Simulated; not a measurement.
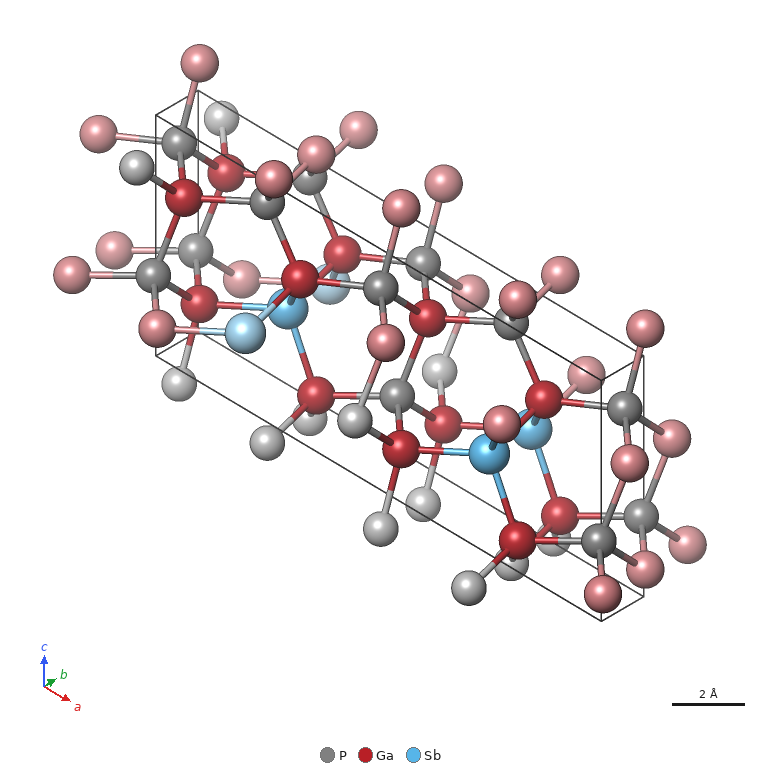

The structure (ball-and-stick view of the cell 2 times as large as that of the calculation, set on its symmetry axes, seen slightly off an axis; neighbours outside the cell are drawn fainter). An atom can appear more than once, as a periodic image.

**Single-point calculation, with input and output: Ga$_{4}$SbP$_{3}$**

System: Ga$_{4}$SbP$_{3}$ (Cm, 8 atoms in the cell).
Method: DFT, r2SCAN, plane waves, PAW.

The structure was built on a prototype by a generator; it need not be a known phase. The run did not end well. The geometry comes from this level: r2SCAN.

Input file
```yaml
crystal:
  lattice:
    - [7.3809150709, -1.9814986315, 0.0370657097]
    - [7.3809150709, 1.9814986315, 0.0370657097]
    - [-3.2096833791, 0.0, 6.0654104273]
  atoms:
    - { symbol: P, position: [1.0055855474, 1.0055855474, 0.672903198] }
    - { symbol: P, position: [0.7497430336, 0.7497430336, 0.0860768227] }
    - { symbol: Ga, position: [0.1873488267, 0.1873488267, 0.8707063181] }
    - { symbol: Ga, position: [0.9362698943, 0.9362698943, 0.273214857] }
    - { symbol: P, position: [0.4950113885, 0.4950113885, 0.1623520355] }
    - { symbol: Sb, position: [0.2514048208, 0.2514048208, 0.5810806133] }
    - { symbol: Ga, position: [0.6757564592, 0.6757564592, 0.3241660005] }
    - { symbol: Ga, position: [0.4488800296, 0.4488800296, 0.7795001551] }
kpoints:
  mp_grid: { grid: [6, 6, 4] }
hamiltonian:
  xc: r2scan
scf:
  occupations: { method: fixed }
dielectric: {}
```

Run on 4 threads of Arm Neoverse V2, 24 GiB of memory available, shared host.

Run as:
```bash
dft run input.yaml --threads 4 --pin off --max-ram 6451MiB --backend cpu --events-out ev --progress --plain --runs-dir out
```

Log
```
Engine: dft, aarch64-unknown-linux-gnu
Pseudopotentials: kind: paw
Pseudopotential: P, paw, valence charge 5, recommended cutoff 500 eV (meta_gga), P.paw
Pseudopotential: Ga, paw, valence charge 13, recommended cutoff 500 eV (meta_gga), Ga.paw
Pseudopotential: Sb, paw, valence charge 15, recommended cutoff 500 eV (meta_gga), Sb.paw
Functional definition: r2SCAN
  parameter k0 = 0.174
  parameter k1 = 0.065
  parameter a1 = 4.9479
  exchange = r2scan_x(k0 = k0, k1 = k1, a1 = a1)
  correlation = r2scan_c
Crystal: 8 atoms, lattice volume = 177.888 Å³
Basis set: ecut = 500 eV, 4513 PW (Γ), exchange–correlation on 240×240×216 points (64 copies of the dense FFT grid, shifted against one another)
Bands: 50, of which v1, the nominal top of the filled ones, is band 41 counted from 1 (40 counted from 0)
Symmetry: 2 space group operations
k-points: 76 of 144 (irreducible under 1 space group operation, time reversal used)
Non-local potential: P, projectors of the file, l = 0: 2, l = 1: 2, l = 2: 2
Non-local potential: Ga, projectors of the file, l = 0: 2, l = 1: 2, l = 2: 3, l = 3: 1
Non-local potential: Sb, projectors of the file, l = 0: 2, l = 1: 2, l = 2: 2, l = 3: 2
PAW form: soft (Blöchl's): semilocal exchange-correlation on the pseudo side does not see the compensation charge
PAW frozen core: P, regenerated for the run's functional (the file was generated under x = pbe(κ = 0.804, μ = 0.2195149727645171), c = pbe(β = 0.06672455060314922))
PAW frozen core: Ga, regenerated for the run's functional (the file was generated under x = pbe(κ = 0.804, μ = 0.2195149727645171), c = pbe(β = 0.06672455060314922))
PAW frozen core: Sb, regenerated for the run's functional (the file was generated under x = pbe(κ = 0.804, μ = 0.2195149727645171), c = pbe(β = 0.06672455060314922))
PAW one-centre angular grid: P, 302 points (default); XC on 160 Gauss nodes
PAW one-centre angular grid: Ga, 590 points (default); XC on 160 Gauss nodes
PAW one-centre angular grid: Sb, 590 points (default); XC on 160 Gauss nodes
Initial density: superposition of atomic densities (neutral atoms: chi_scale 0, normalization atom), corrected by the library's trained network
Initial wavefunctions: pseudopotential atomic-orbital guess
Functional: x = r2scan, c = r2scan; τ floored in thin density (d = 2e-4 eV/Å³)
SCF iter   1: F=—  HF=-23940.665877 eV  |F-HF|=—  |Δ(HF+E_count)|=         —  Δρ=8.85e-3  dr2=9.55e-2  dr2_τ=2.36e-2  ethr=1.77e-3  ⟨swp⟩=5.7  Hψ=12891  notcnv=0  defer=475
preconditioner: auto → Resta (q_TF=auto, 2.398 Å⁻¹)  ε∞=3.6  [insulator: Δε(μ)=0.589 eV  Ē_g=14.647 eV  n_scr=38 (ndim 8)  ℏωp=23.6 eV  f_vac=0.033  ε∞_Penn≈3.6]
SCF iter   2: F=—  HF=-23940.693623 eV  |F-HF|=—  |Δ(HF+E_count)|=   2.77e-2  Δρ=2.30e-3  dr2=7.87e-3  dr2_τ=4.05e-4  ethr=1.16e-4  ⟨swp⟩=3.0  Hψ=7443  notcnv=0  defer=531
SCF iter   3: F=—  HF=-23940.691172 eV  |F-HF|=—  |Δ(HF+E_count)|=   2.45e-3  Δρ=1.98e-3  dr2=3.71e-3  dr2_τ=5.61e-5  ethr=9.60e-6  ⟨swp⟩=2.2  Hψ=6444  notcnv=0  defer=532
SCF iter   4: F=—  HF=-23940.691267 eV  |F-HF|=—  |Δ(HF+E_count)|=   9.51e-5  Δρ=5.72e-4  dr2=4.37e-4  dr2_τ=4.38e-6  ethr=4.52e-6  ⟨swp⟩=2.6  Hψ=4465  notcnv=0  defer=532
SCF iter   5: F=—  HF=-23940.691291 eV  |F-HF|=—  |Δ(HF+E_count)|=   2.40e-5  Δρ=1.04e-4  dr2=1.85e-5  dr2_τ=4.15e-7  ethr=5.33e-7  ⟨swp⟩=2.0  Hψ=4545  notcnv=0  defer=532
SCF iter   6: F=—  HF=-23940.691301 eV  |F-HF|=—  |Δ(HF+E_count)|=   9.64e-6  Δρ=3.85e-5  dr2=2.93e-6  dr2_τ=3.24e-8  ethr=2.26e-8  ⟨swp⟩=2.2  Hψ=6282  notcnv=0  defer=532
SCF iter   7: F=—  HF=-23940.691311 eV  |F-HF|=—  |Δ(HF+E_count)|=   1.06e-5  Δρ=1.01e-5  dr2=2.47e-7  dr2_τ=3.63e-9  ethr=3.57e-9  ⟨swp⟩=2.0  Hψ=6402  notcnv=0  defer=532
SCF iter   8: F=—  HF=-23940.691311 eV  |F-HF|=—  |Δ(HF+E_count)|=   1.01e-7  Δρ=3.72e-6  dr2=2.43e-8  dr2_τ=8.96e-10  ethr=3.01e-10  ⟨swp⟩=2.0  Hψ=6278  notcnv=0  defer=532
SCF iter   9: F=—  HF=-23940.691312 eV  |F-HF|=—  |Δ(HF+E_count)|=   2.23e-8  Δρ=8.85e-7  dr2=1.48e-9  dr2_τ=3.76e-11  ethr=2.97e-11  ⟨swp⟩=3.0  Hψ=8259  notcnv=0  defer=532
SCF iter  10: F=—  HF=-23940.691312 eV  |F-HF|=—  |Δ(HF+E_count)|=  7.17e-10  Δρ=4.34e-7  dr2=2.58e-10  dr2_τ=4.15e-12  ethr=1.81e-12  ⟨swp⟩=2.0  Hψ=6285  notcnv=0  defer=532
SCF iter  11: F=-23940.691312 eV  HF=-23940.691312 eV  |F-HF|=3.27e-11  |Δ(HF+E_count)|=  2.18e-10  Δρ=1.76e-7  dr2=3.87e-11  dr2_τ=1.01e-12  ethr=1.00e-12  ⟨swp⟩=12.6  Hψ=17898  notcnv=0
SCF 1 converged in 11 iterations: F = -23940.691312 eV  dr2 = 3.87e-11
  greatest PAW one-centre occupation: 0.994 electrons in one spin orbital (limit 2), on the Ga atom at site 3 (counted from 0), in its partial waves of l = 2
```

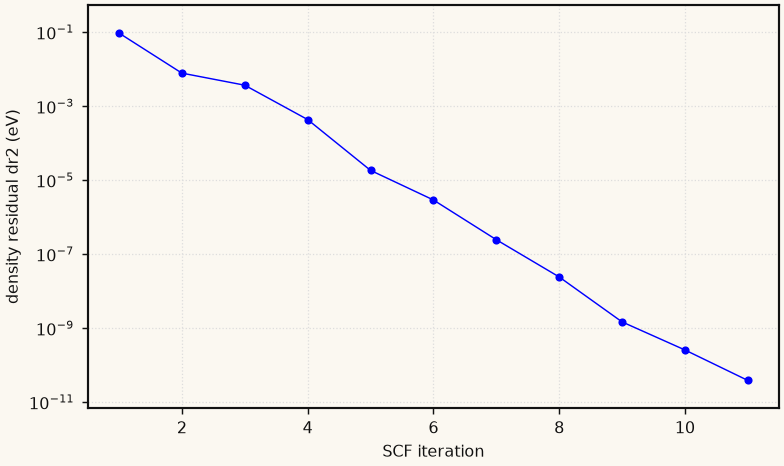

Convergence of the self-consistent field: density residual dr2 against the SCF iteration. The run ended after 11 iterations.

```
NSCF: frozen V_eff on 3 k-points
DFPT response loops at Γ: preconditioner auto → Resta (q_TF=auto, 2.398 Å⁻¹)  ε∞=10.6 (no band partly filled); β = 1.00, the filter's whole step (`scf.mixing.beta` (0.50) is not read by the response loops at its default; to damp them type it under 1.00, their step now; it binds the ground state too); Broyden in place of MSR1
```

What the run reported

| quantity | value |
| --- | --- |
| outcome | stopped at the time limit |
| space group (tolerance 0.01 Å) | Cm (8) |
| wall time | 4.6 min (CPU time 18 min) |
| peak memory | 5.6 GiB |

The run was cut off by its time limit, so the output is incomplete.
